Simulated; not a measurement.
# Run report: Cs, single-point calculation

The run: single-point calculation of Cs (1 atom in the cell). Method and program: DFT, PBE, all-electron LAPW, scalar-relativistic, no spin polarisation.

It belongs to a series of runs on one base structure; here: xy shear strain of +1 %. Figures and captions count atoms from 1; the log counts them from 0 in places.

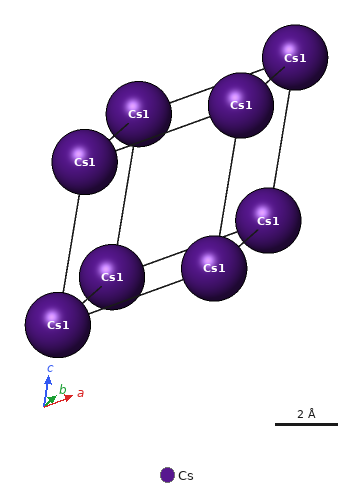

Figure 1. The structure (spheres-only view of the reduced cell, seen slightly off an axis; atoms are numbered from 1 in the order of the input).

## Input
```yaml
crystal:
  lattice:
    - [0.0193921541, 3.8784308259, 3.8784308259]
    - [3.8784308259, 0.0193921541, 3.8784308259]
    - [3.89782298, 3.89782298, 0.0]
  atoms:
    - { symbol: Cs, position: [0.0, 0.0, 0.0] }
kpoints:
  mp_grid: { grid: [12, 12, 12] }
scf:
  occupations: { method: fermi_dirac, width: 0.05 }
hamiltonian:
  xc: pbe
  pseudopotentials: { kind: all_electron, lapw: { basis_error: 0.00025 } }
output:
  forces: true
  stress: true
  eigenvalues: true
```

Run on 1 thread of Arm Neoverse V2, 24 GiB of memory available, shared host.

Launched with:
```bash
dft run input.yaml --threads 1 --pin off --max-ram 2048MiB --backend cpu --events-out ev --progress --plain --runs-dir out
```

## Output
```
LAPW: plane waves up to 3.621 Å⁻¹, error target 2.5e-4 eV per atom; small_component_spin mean_spin; Cs in spheres of 2.729 Å, 19 of its electrons in bands, Dirac shells [] (how accurate: hamiltonian.pseudopotentials.lapw.basis_error, Limitations)
Engine: dft, aarch64-unknown-linux-gnu
Pseudopotentials: kind: all_electron
Pseudopotential: Cs, LAPW, valence charge 19, lapw/all_electron/scalar/gaussian/Cs, Koelling and Harmon's equation, gaussian nucleus
Functional definition: PBE
  parameter kappa = 0.804
  parameter beta = 0.06672455060314922
  exchange = pbe_x(kappa = kappa, mu = beta*pi^2/3)
  correlation = pbe_c(beta = beta)
Crystal: 1 atoms, lattice volume = 116.678 Å³
Basis set: ecut = 49.95503276562686 eV, 93 PW (Γ), exchange–correlation at level 2
Bands: 14, of which v1, the nominal top of the filled ones, is band 10 counted from 1 (9 counted from 0)
Symmetry: 8 space group operations
Space group: Immm (ITA 71), of the structure as read, at distance tolerance 4.9e-5 Å
k-points: 280 of 1728
Non-local potential: Cs, projectors of the file, none
Initial density: superposition of atomic densities (chi_scale 0.1, normalization cell)
Initial wavefunctions: plane waves of lowest kinetic energy (no species holds an atomic orbital)
Functional: x = pbe(κ = 0.804, μ = 0.2195149727645171), c = pbe(β = 0.06672455060314922)
iter 1 solved again at ethr=8.98e-6 eV; its pass at ethr=1.00e-1 eV (dr2=1.71e-3 eV) is discarded
SCF iter   1: F=—  HF=-211885.554972 eV  |F-HF|=—  |Δ(HF+E_count)|=         —  Δρ=7.37e-4  dr2=1.71e-3  ethr=8.98e-6  ⟨swp⟩=4.9  Hψ=28127  notcnv=0
preconditioner: auto → LDOS  [metal: Δε(μ)=0.006 eV  Ē_g=2.630 eV  σ=0.050 eV  W_gap=0.03  n_scr=14 (ndim 8)  ℏωp=3.4 eV  f_vac=0.055  D(μ)=1.30/eV (n_scr^D=8)  β→1.0]
iter 2 solved again at ethr=8.49e-7 eV; its pass at ethr=8.98e-6 eV (dr2=1.61e-4 eV) is discarded
SCF iter   2: F=—  HF=-211885.556545 eV  |F-HF|=—  |Δ(HF+E_count)|=   1.57e-3  Δρ=2.23e-4  dr2=1.61e-4  ethr=8.49e-7  ⟨swp⟩=2.0  Hψ=20841  notcnv=0
preconditioner: auto → Kerker (q_TF=auto, 2.016 Å⁻¹)  [metal: Δε(μ)=0.006 eV  Ē_g=2.623 eV  σ=0.050 eV  W_gap=0.03  n_scr=14 (ndim 8)  ℏωp=3.4 eV  f_vac=0.003  D(μ)=1.29/eV (n_scr^D=8)  β→0.5]
SCF iter   3: F=—  HF=-211885.556217 eV  |F-HF|=—  |Δ(HF+E_count)|=   3.28e-4  Δρ=2.16e-4  dr2=1.81e-4  ethr=8.49e-7  ⟨swp⟩=2.8  Hψ=13050  notcnv=0
SCF iter   4: F=—  HF=-211885.556303 eV  |F-HF|=—  |Δ(HF+E_count)|=   8.63e-5  Δρ=1.32e-4  dr2=7.65e-5  ethr=8.49e-7  ⟨swp⟩=2.8  Hψ=13054  notcnv=0
SCF iter   5: F=—  HF=-211885.556341 eV  |F-HF|=—  |Δ(HF+E_count)|=   3.75e-5  Δρ=6.09e-5  dr2=1.88e-5  ethr=4.02e-7  ⟨swp⟩=2.9  Hψ=13077  notcnv=0
SCF iter   6: F=—  HF=-211885.556349 eV  |F-HF|=—  |Δ(HF+E_count)|=   8.34e-6  Δρ=1.75e-5  dr2=1.14e-6  ethr=9.88e-8  ⟨swp⟩=2.9  Hψ=13080  notcnv=0
SCF iter   7: F=—  HF=-211885.556350 eV  |F-HF|=—  |Δ(HF+E_count)|=   7.05e-7  Δρ=6.45e-6  dr2=1.18e-7  ethr=6.02e-9  ⟨swp⟩=2.9  Hψ=13080  notcnv=0
SCF iter   8: F=-211885.556350 eV  HF=-211885.556350 eV  |F-HF|=6.32e-9  |Δ(HF+E_count)|=   1.67e-7  Δρ=1.63e-6  dr2=8.55e-9  ethr=6.22e-10  ⟨swp⟩=2.9  Hψ=13080  notcnv=0
SCF 1 converged in 8 iterations: F = -211885.556350 eV  dr2 = 8.55e-9
```

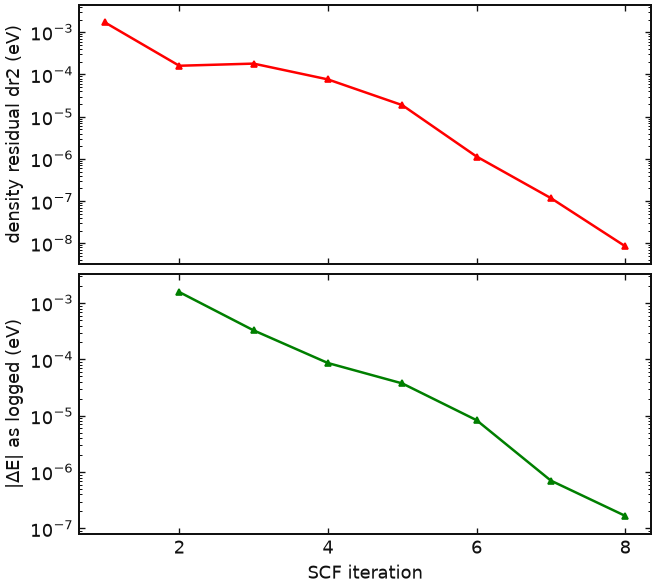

Figure 2. Convergence of the self-consistent field: density residual dr2 and size of the energy change against the SCF iteration. The residual falls almost steadily, with no more than small rises.

```
SCF converged after 8 iterations
Free energy (F): -211885.556350 eV
Harris-Foulkes:  -211885.556350 eV  (|F-HF|=6.32e-9)
Internal energy: -211885.545818 eV  (E = F + TS)
E sigma→0 (E₀):  -211885.551084 eV
Entropy (-TS):   -0.010532 eV (-10.532 meV/atom)
Fermi energy:    3.231659 eV
--- Per-component energies (eV) ---
  E_band       = -763.996340
  E_kinetic    = 225250.975230
  E_xc         = -5239.778272
  E_electrostatic = -431896.742777  (all electrons and nuclei)
  E_smearing   = -0.010532  (= −TS)
  E_closure    = 0.000000  (closes the sum)
  E_atoms      = -211884.713165  (free atoms, spherical and without spin; not in F)
  Σ components = -211885.556350   (vs F -211885.556350, Δ=0.00e0)
  Basis errors (estimates in eV, not in F): energy 5.4e-5 per atom: plane waves 5.1e-5 (2.6e-5 summed), levels above the bands 3.9e-31, relativity 1.2e-8, radial functions 2.8e-6, core shells 8.5e-10; eigenvalues (radial functions only) 8.8e-7; not estimated: angular momenta, meshes, grids; target (lapw.basis_error) 2.5e-4; muffin-tin radii Cs 2.729 Å
--- Forces (eV/Å), atoms counted from 1 ---
  atom   1  Cs     0.00000000     0.00000000    -0.00000000
  max |Σ_I F_I| component: 1.16e-33 eV/Å
--- Stress (GPa, compression-positive) ---
        0.013614      -0.013717      -0.000000
       -0.013717       0.013614       0.000000
       -0.000000       0.000000       0.013470
  P = ⅓ Tr σ = 0.0136 GPa (0.136 kbar)
--- Band table (eV; the first three rows and the last of 280) ---
  k-point 0: bands = ["-68.0907", "-68.0907", "-68.0906", "-68.0905", "-68.0905", "-20.6184", "-7.3677", "-7.3669", "-7.3661", "1.5749", "5.6490", "5.6771", "5.7068", "6.7499"]
  k-point 1: bands = ["-68.0907", "-68.0907", "-68.0906", "-68.0905", "-68.0905", "-20.6180", "-7.3763", "-7.3683", "-7.3673", "1.6461", "5.5156", "5.7003", "5.7401", "6.6828"]
  k-point 2: bands = ["-68.0907", "-68.0907", "-68.0906", "-68.0905", "-68.0905", "-20.6170", "-7.4002", "-7.3714", "-7.3705", "1.8530", "5.1998", "5.7581", "5.8013", "6.5859"]
  k-point 279: bands = ["-68.0907", "-68.0907", "-68.0906", "-68.0905", "-68.0905", "-20.6109", "-7.4883", "-7.4156", "-7.4124", "3.5179", "4.2875", "4.6472", "7.1277", "7.2211"]
```

## Results in brief

| quantity | value |
| --- | --- |
| outcome | converged |
| space group (tolerance 0.01 Å) | Immm (71) |
| electrons in bands (core shells apart) | 19 |
| free energy | −211885.5563 eV |
| Fermi energy | 3.232 eV |
| pressure | 0.01 GPa |
| largest force (length of the vector) | under 0.001 eV/Å |
| wall time | 16 s |
| peak memory | 0.33 GiB |
